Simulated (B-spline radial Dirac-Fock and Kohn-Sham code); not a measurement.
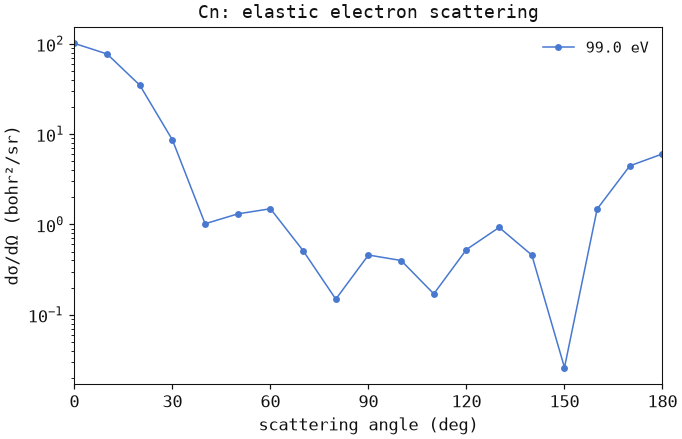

**Figure.** Differential cross section for elastic electron scattering against angle at 99.0 eV, computed at the marked angles. Species: neutral copernicium. Level of theory: Dirac partial waves in the static Dirac–Fock field with Furness–McCarthy exchange, no polarisation or absorption; calculated with a B-spline radial code.

Describe what the figure shows.

At 99.0 eV the cross section is 101 bohr²/sr at 0°, 0.46 at 90° and 6.0 at 180°, with minima near 40°, 80°, 110° and 150°; the integral is 42.3 bohr². The model is rough under about 200 eV.
